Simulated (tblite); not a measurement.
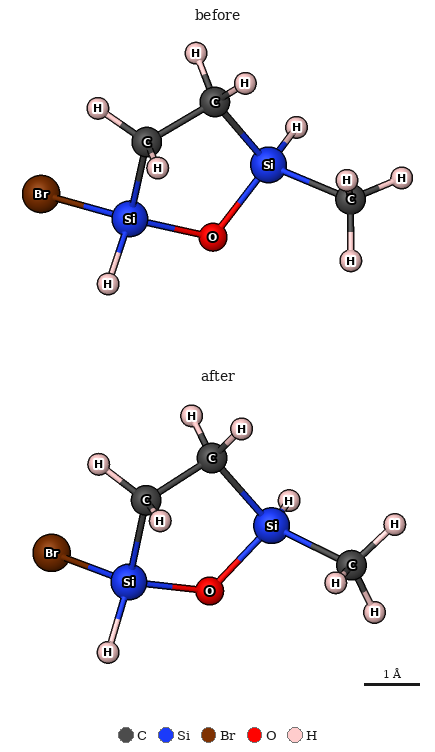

The structure of C$_{3}$H$_{9}$BrOSi$_{2}$ before (top) and after (bottom) a relaxation, at one scale.

Style: ball-and-stick. Shown at a tilt.

Level of theory: GFN2-xTB geometry optimisation, gas phase in tblite 0.8.0. 

> Describe what moved and what it gained.

The energy falls by 0.644 eV in 113 geometry steps. The atom that moves furthest after the best rigid fit is an H atom (0.78 Å). Largest moves by element: H 0.78 Å, O 0.25 Å, Br 0.20 Å, Si 0.14 Å, C 0.12 Å. Near-neighbour distances that change, for instance: O–Si 1.712 → 1.621 Å, C–Si 1.842 → 1.916 Å, O–Si 1.709 → 1.653 Å, Br–Si 2.246 → 2.202 Å. Among the angles between lasting bonds that change: Si–O–Si 105.5° → 119.2°, C–Si–H 107.9° → 120.3°, C–Si–O 107.8° → 98.5°. Among other motions, torsion angles change about C–Si by about 45°. Cost: 1.1 s on 1 thread of Intel(R) Xeon(R) Platinum 8488C, on a shared host.
